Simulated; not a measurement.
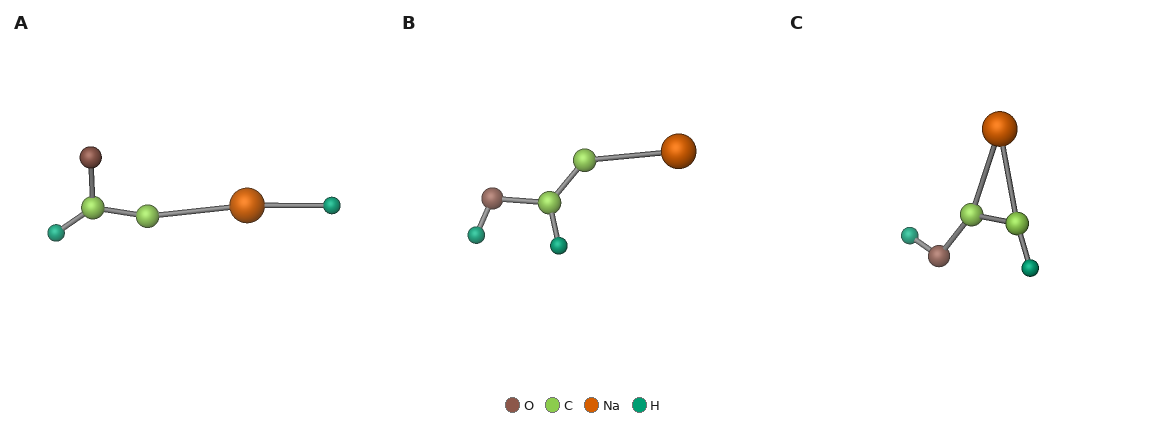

3 stationary structures of one formula. Charge −1, singlet. Geometries: PBE0-D4/def2-TZVPD. Electronic energies: PBE0-D4/def2-TZVPPD, without zero-point energy. No frequency run is at hand to confirm each as a minimum.

Question: Which structure is the most stable?

Answer: C is lowest (Cs); B lies 6.7 kJ/mol above it, A lies 33.8 kJ/mol above it (Cs).

Cost: 3 timed runs behind this (PBE0-D4/def2-TZVPPD; inputs of 6 atoms) took 2.4 to 4.8 s of wall time each, on 2 threads of Arm Neoverse V2. The hosts were shared with other jobs. The program was a development build.
